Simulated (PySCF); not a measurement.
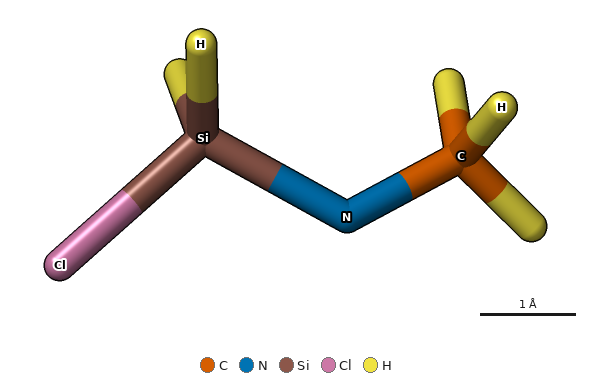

The structure as given in the input (stick view, seen at a tilt). Bond lengths as drawn: Cl–Si 2.04 Å, C–H 1.09 to 1.10 Å, C–N 1.42 Å, H–Si 1.49 Å and N–Si 1.73 Å.

# Property calculation, with input and output: CH₅ClNSi

The run: property calculation of CH₅ClNSi, multiplicity 2. Method and program: B3LYP/def2-TZVP, UKS (PySCF 2.14.0).

The geometry comes from this level: PBE0-D4/def2-TZVP.

## What the program printed
```
WARN: HOMO -0.255961020181044 >= LUMO -0.255961020181051

converged SCF energy = -845.657029719325  <S^2> = 0.75397745  2S+1 = 2.0039735
E = -845.6570297193 Eh
**** MO energy ****
                             alpha | beta                alpha | beta
MO #1   energy= -101.514934865742  | -101.514947236139  occ= 1 | 1
MO #2   energy= -66.1532920728081  | -66.1535330377824  occ= 1 | 1
MO #3   energy= -14.3385689202366  | -14.3214074312905  occ= 1 | 1
MO #4   energy= -10.2166312969727  | -10.217196614628   occ= 1 | 1
MO #5   energy= -9.44918585657672  | -9.44919758133243  occ= 1 | 1
MO #6   energy= -7.20801848326542  | -7.20802818054167  occ= 1 | 1
MO #7   energy= -7.20326500548457  | -7.20328781821135  occ= 1 | 1
MO #8   energy= -7.20311767982105  | -7.2031340255488   occ= 1 | 1
MO #9   energy= -5.31197671633553  | -5.31218633899676  occ= 1 | 1
MO #10  energy= -3.6715213404458   | -3.67173209128134  occ= 1 | 1
MO #11  energy= -3.66937764086136  | -3.66971182166909  occ= 1 | 1
MO #12  energy= -3.66875154657887  | -3.66899449278817  occ= 1 | 1
MO #13  energy= -0.895478956548455 | -0.862980719225028 occ= 1 | 1
MO #14  energy= -0.828067912538433 | -0.827213405321956 occ= 1 | 1
MO #15  energy= -0.672497759675753 | -0.655583931308165 occ= 1 | 1
MO #16  energy= -0.537066998796089 | -0.530657449032972 occ= 1 | 1
MO #17  energy= -0.468845958530362 | -0.454009819588493 occ= 1 | 1
MO #18  energy= -0.457097148598174 | -0.441597712333449 occ= 1 | 1
MO #19  energy= -0.434514817618963 | -0.424223636375283 occ= 1 | 1
MO #20  energy= -0.393176532998075 | -0.389427159943205 occ= 1 | 1
MO #21  energy= -0.387418203521355 | -0.383928024067219 occ= 1 | 1
MO #22  energy= -0.330764539206084 | -0.329372011373896 occ= 1 | 1
MO #23  energy= -0.321324754728376 | -0.3181796914126   occ= 1 | 1
MO #24  energy= -0.287512196786764 | -0.265024245796042 occ= 1 | 1
MO #25  energy= -0.281799857753947 | -0.134663401002619 occ= 1 | 0
MO #26  energy= 0.00293304246440059 | 0.00363816446704556 occ= 0 | 0
MO #27  energy= 0.0219845846988605 | 0.0246239519364192 occ= 0 | 0
MO #28  energy= 0.0510025005082748 | 0.0546348091943487 occ= 0 | 0
MO #29  energy= 0.0605775917302188 | 0.0622702864901371 occ= 0 | 0
MO #30  energy= 0.0772004163488445 | 0.0855017274119678 occ= 0 | 0
MO #31  energy= 0.0956042133860176 | 0.0971808533285955 occ= 0 | 0
MO #32  energy= 0.104769597702721  | 0.109496919199557  occ= 0 | 0
MO #33  energy= 0.11872900688456   | 0.122360104953893  occ= 0 | 0
MO #34  energy= 0.146648363339625  | 0.148545477907915  occ= 0 | 0
MO #35  energy= 0.155721987055432  | 0.156060459776445  occ= 0 | 0
MO #36  energy= 0.173285574082366  | 0.174697424291713  occ= 0 | 0
MO #37  energy= 0.202844416521939  | 0.206862289638233  occ= 0 | 0
MO #38  energy= 0.205600607697242  | 0.208193608935834  occ= 0 | 0
MO #39  energy= 0.226145256862113  | 0.229097647135001  occ= 0 | 0
MO #40  energy= 0.236536973254079  | 0.238349892934324  occ= 0 | 0
MO #41  energy= 0.251182564228759  | 0.253219526923538  occ= 0 | 0
MO #42  energy= 0.283579344410604  | 0.28934595522731   occ= 0 | 0
MO #43  energy= 0.295820268145569  | 0.300285002310602  occ= 0 | 0
MO #44  energy= 0.347599656083328  | 0.353921443953785  occ= 0 | 0
MO #45  energy= 0.362675525878014  | 0.366335454556368  occ= 0 | 0
MO #46  energy= 0.369686226982965  | 0.371074652026097  occ= 0 | 0
MO #47  energy= 0.384345999881205  | 0.388741885108236  occ= 0 | 0
MO #48  energy= 0.392464244823394  | 0.395171170234162  occ= 0 | 0
MO #49  energy= 0.401037165494411  | 0.403900138918229  occ= 0 | 0
MO #50  energy= 0.410801387616018  | 0.414705492030147  occ= 0 | 0
MO #51  energy= 0.425040612967353  | 0.427186638005586  occ= 0 | 0
MO #52  energy= 0.433751285468124  | 0.439638559267703  occ= 0 | 0
MO #53  energy= 0.449397451200863  | 0.455633074091422  occ= 0 | 0
MO #54  energy= 0.485045170393658  | 0.505253012147775  occ= 0 | 0
MO #55  energy= 0.50370611850282   | 0.515568564233555  occ= 0 | 0
MO #56  energy= 0.525844213723189  | 0.530155120237482  occ= 0 | 0
MO #57  energy= 0.536645337496659  | 0.54445510182771   occ= 0 | 0
MO #58  energy= 0.565873858846182  | 0.568898283153749  occ= 0 | 0
MO #59  energy= 0.589468903854662  | 0.590014678767234  occ= 0 | 0
MO #60  energy= 0.598972972357873  | 0.601517214518075  occ= 0 | 0
MO #61  energy= 0.623444413918853  | 0.626836374995564  occ= 0 | 0
MO #62  energy= 0.645823901427829  | 0.650674630898482  occ= 0 | 0
MO #63  energy= 0.673536101459528  | 0.677470423886579  occ= 0 | 0
MO #64  energy= 0.743010273898808  | 0.748594757371158  occ= 0 | 0
MO #65  energy= 0.787188735293519  | 0.790289793474518  occ= 0 | 0
MO #66  energy= 0.870001440255752  | 0.873719524869102  occ= 0 | 0
MO #67  energy= 0.903643959713701  | 0.910111880664466  occ= 0 | 0
MO #68  energy= 0.937711462189309  | 0.94143309370034   occ= 0 | 0
MO #69  energy= 0.953885033065527  | 0.957852378336528  occ= 0 | 0
MO #70  energy= 0.964975492114232  | 0.965918946884204  occ= 0 | 0
MO #71  energy= 0.981302157872502  | 0.983664225833014  occ= 0 | 0
MO #72  energy= 1.01158530938411   | 1.01280372216847   occ= 0 | 0
MO #73  energy= 1.02014202906893   | 1.02212819874179   occ= 0 | 0
MO #74  energy= 1.03928419638178   | 1.04426576030685   occ= 0 | 0
MO #75  energy= 1.08830536410813   | 1.09068826831259   occ= 0 | 0
MO #76  energy= 1.11393235177609   | 1.1146098593107    occ= 0 | 0
MO #77  energy= 1.12051615524789   | 1.13057385520309   occ= 0 | 0
MO #78  energy= 1.20542473197954   | 1.21307428065156   occ= 0 | 0
MO #79  energy= 1.22900926041557   | 1.23226823668731   occ= 0 | 0
MO #80  energy= 1.26570044314662   | 1.26825512558397   occ= 0 | 0
MO #81  energy= 1.30096314230159   | 1.30255500872889   occ= 0 | 0
MO #82  energy= 1.31701604419766   | 1.32322635966323   occ= 0 | 0
MO #83  energy= 1.39273927059924   | 1.41038711018391   occ= 0 | 0
MO #84  energy= 1.42260317423746   | 1.43368201739214   occ= 0 | 0
MO #85  energy= 1.4609675939934    | 1.46638159359316   occ= 0 | 0
MO #86  energy= 1.48781437866006   | 1.49348409925544   occ= 0 | 0
MO #87  energy= 1.50234205658499   | 1.50768168193175   occ= 0 | 0
MO #88  energy= 1.51412807103868   | 1.5193544891728    occ= 0 | 0
MO #89  energy= 1.53672752385156   | 1.54907277850396   occ= 0 | 0
MO #90  energy= 1.57393994114003   | 1.5797941252786    occ= 0 | 0
MO #91  energy= 1.60296703547601   | 1.61893089968492   occ= 0 | 0
MO #92  energy= 1.61611246744485   | 1.62384819252887   occ= 0 | 0
MO #93  energy= 1.67109559057406   | 1.6803963535425    occ= 0 | 0
MO #94  energy= 1.73755906295153   | 1.74003083857353   occ= 0 | 0
MO #95  energy= 1.75809246078618   | 1.75940348315236   occ= 0 | 0
MO #96  energy= 1.78413235442846   | 1.78854444218984   occ= 0 | 0
MO #97  energy= 1.80667301780634   | 1.80775571018531   occ= 0 | 0
MO #98  energy= 1.81198039777272   | 1.81351248457806   occ= 0 | 0
MO #99  energy= 1.88767909095084   | 1.89258965875119   occ= 0 | 0
MO #100 energy= 1.90699542234542   | 1.91814988197986   occ= 0 | 0
MO #101 energy= 1.91751486578607   | 1.92436012593786   occ= 0 | 0
MO #102 energy= 1.94998539874715   | 1.9549260523116    occ= 0 | 0
MO #103 energy= 1.97162574292289   | 1.97605226713159   occ= 0 | 0
MO #104 energy= 1.9898189659304    | 1.99415781720618   occ= 0 | 0
MO #105 energy= 2.01843481098464   | 2.02648561498291   occ= 0 | 0
MO #106 energy= 2.0429549621334    | 2.04639714617186   occ= 0 | 0
MO #107 energy= 2.07429864590542   | 2.07961813565228   occ= 0 | 0
MO #108 energy= 2.09213919973129   | 2.10074589789045   occ= 0 | 0
MO #109 energy= 2.12078699304443   | 2.12916981812398   occ= 0 | 0
MO #110 energy= 2.1685411290483    | 2.17342999441483   occ= 0 | 0
MO #111 energy= 2.17849570174492   | 2.18763230318339   occ= 0 | 0
MO #112 energy= 2.21250895510937   | 2.21760993186345   occ= 0 | 0
MO #113 energy= 2.23368165907245   | 2.23722133270718   occ= 0 | 0
MO #114 energy= 2.23727531817495   | 2.24311671698668   occ= 0 | 0
MO #115 energy= 2.24967720986586   | 2.26570522584014   occ= 0 | 0
MO #116 energy= 2.28444989741538   | 2.29233767190489   occ= 0 | 0
MO #117 energy= 2.30131427688288   | 2.30619399470182   occ= 0 | 0
MO #118 energy= 2.32259698131625   | 2.32814689765102   occ= 0 | 0
MO #119 energy= 2.34282368151302   | 2.34786812280238   occ= 0 | 0
MO #120 energy= 2.35672008149032   | 2.36093873180838   occ= 0 | 0
MO #121 energy= 2.48494149500206   | 2.49282806604996   occ= 0 | 0
MO #122 energy= 2.50256389066516   | 2.50895285302006   occ= 0 | 0
MO #123 energy= 2.51047785881391   | 2.51886836841772   occ= 0 | 0
MO #124 energy= 2.53543717992202   | 2.53839880081957   occ= 0 | 0
MO #125 energy= 2.54732359730937   | 2.56186230224948   occ= 0 | 0
MO #126 energy= 2.61921505227911   | 2.62777029176732   occ= 0 | 0
MO #127 energy= 2.66462455989923   | 2.67785620129674   occ= 0 | 0
MO #128 energy= 2.72630410959331   | 2.73237722277264   occ= 0 | 0
MO #129 energy= 2.81425150155376   | 2.81853136520393   occ= 0 | 0
MO #130 energy= 2.85266368611914   | 2.87039900732334   occ= 0 | 0
MO #131 energy= 2.92423987955564   | 2.92615042815682   occ= 0 | 0
MO #132 energy= 3.00115855486547   | 3.00331909748826   occ= 0 | 0
MO #133 energy= 3.07409641877329   | 3.07932106810853   occ= 0 | 0
MO #134 energy= 3.08668445566946   | 3.08884101942864   occ= 0 | 0
MO #135 energy= 3.22104529408822   | 3.23058188993936   occ= 0 | 0
MO #136 energy= 3.26216749142568   | 3.26538677504691   occ= 0 | 0
MO #137 energy= 3.32412265480008   | 3.32761700047767   occ= 0 | 0
MO #138 energy= 3.46288469064975   | 3.46982445791528   occ= 0 | 0
MO #139 energy= 3.48107380557446   | 3.48721173877151   occ= 0 | 0
MO #140 energy= 3.51754580932112   | 3.52391224168583   occ= 0 | 0
MO #141 energy= 3.76110403403204   | 3.77731277033713   occ= 0 | 0
MO #142 energy= 3.91742091334566   | 3.95715116008959   occ= 0 | 0
MO #143 energy= 3.96444677419736   | 4.00229073048111   occ= 0 | 0
MO #144 energy= 4.04686453271237   | 4.07144349811741   occ= 0 | 0
MO #145 energy= 4.08855494961839   | 4.11333312055547   occ= 0 | 0
MO #146 energy= 4.27680930662939   | 4.29339075641872   occ= 0 | 0
MO #147 energy= 4.36240562375268   | 4.38641733325394   occ= 0 | 0
MO #148 energy= 4.38022479608045   | 4.40230898675468   occ= 0 | 0
MO #149 energy= 4.698126642575     | 4.76122817699514   occ= 0 | 0
MO #150 energy= 4.76801962141748   | 4.84055707694947   occ= 0 | 0
MO #151 energy= 4.81566109629908   | 4.86576529103401   occ= 0 | 0
MO #152 energy= 4.94551586913191   | 4.961758996422     occ= 0 | 0
MO #153 energy= 5.07499140525174   | 5.12041497905204   occ= 0 | 0
MO #154 energy= 5.16491743949058   | 5.17983007245627   occ= 0 | 0
MO #155 energy= 5.26712861154823   | 5.2753639262024    occ= 0 | 0
MO #156 energy= 5.32706889249274   | 5.34361087447464   occ= 0 | 0
MO #157 energy= 6.13054693113649   | 6.13085911144592   occ= 0 | 0
MO #158 energy= 6.25389249519703   | 6.25371881911705   occ= 0 | 0
MO #159 energy= 6.56944249627309   | 6.5706685428754    occ= 0 | 0
MO #160 energy= 10.7195804044694   | 10.7195455349574   occ= 0 | 0
MO #161 energy= 10.722363920608    | 10.7223525626117   occ= 0 | 0
MO #162 energy= 10.8041619849844   | 10.804213409629    occ= 0 | 0
MO #163 energy= 11.4168654368534   | 11.4169306883463   occ= 0 | 0
MO #164 energy= 22.3353839851122   | 22.3350998871707   occ= 0 | 0
MO #165 energy= 24.8454426203757   | 24.8454290723963   occ= 0 | 0
MO #166 energy= 31.9179783140647   | 31.9369149445318   occ= 0 | 0

To work with the spin densities directly, `use mulliken_meta_spin()` only printing them here.

 ** Mulliken spin pop alpha/beta on meta-lowdin orthogonal AOs **
 ** Mulliken Spin Density (per atom)  **
spin density of  0 C =     -0.03690
spin density of  1 N =      0.88829
spin density of  2 Si =     -0.02475
spin density of  3 Cl =     -0.00046
spin density of  4 H =      0.01653
spin density of  5 H =      0.07205
spin density of  6 H =      0.01478
spin density of  7 H =      0.04478
spin density of  8 H =      0.02567
 ** Mulliken pop alpha/beta on meta-lowdin orthogonal AOs **
 ** Mulliken atomic charges   ( Nelec_alpha | Nelec_beta ) **
charge of  0C =     -0.22278  (     3.09294      3.12984 )
charge of  1N =     -0.42549  (     4.15689      3.26860 )
charge of  2Si =      0.80324  (     6.58600      6.61075 )
charge of  3Cl =     -0.29407  (     8.64681      8.64727 )
charge of  4H =      0.09743  (     0.45955      0.44302 )
charge of  5H =      0.14078  (     0.46564      0.39358 )
charge of  6H =      0.12792  (     0.44343      0.42865 )
charge of  7H =     -0.10871  (     0.57674      0.53197 )
charge of  8H =     -0.11832  (     0.57200      0.54633 )
Dipole moment(X, Y, Z, Debye): -1.00758,  2.29252, -0.85772
Traceless quadrupole moment (Debye*A):
```

This output came from the following input.

## Input (calc.py)
```python
# C[N][SiH2]Cl
from pyscf import gto, dft

molecule = gto.M(
    atom=[
    ('C', (0.493800, 1.341500, 0.140500)),
    ('N', (0.628800, -0.021000, 0.521800)),
    ('Si', (-0.415600, -1.237400, -0.129200)),
    ('Cl', (0.319500, -3.082500, 0.354500)),
    ('H', (0.134300, 1.514200, -0.884300)),
    ('H', (-0.244700, 1.810000, 0.812700)),
    ('H', (1.430900, 1.885400, 0.295300)),
    ('H', (-1.762400, -1.101400, 0.482200)),
    ('H', (-0.495900, -1.155200, -1.610700)),
],
    basis='def2-tzvp',
    charge=0,
    verbose=3,
    spin=1,
    max_memory=1860,
)

mf = dft.UKS(molecule)
mf.xc = 'b3lyp'
mf.grids.level = 4
mf.conv_tol = 1e-10
mf.kernel()
if not mf.converged:
    mf = mf.newton().run(mf.mo_coeff, mf.mo_occ)

e_final = mf.e_tot
print('E = %.10f Eh' % e_final)
mf.analyze()
quad = mf.quad_moment()
```

Launch command:
```bash
OMP_NUM_THREADS=1 python calc.py
```

## Summary

| quantity | value |
| --- | --- |
| outcome | converged |
| total energy | −845.657030 hartree |
| basis functions | 166 |
| ⟨S²⟩ | 0.754 |
| dipole moment | 2.65 D |
| hardware | 1 thread of Arm Neoverse V1, 24 GiB of memory available, shared host |
| wall time | 82 s |
| peak memory | 1.3 GiB |
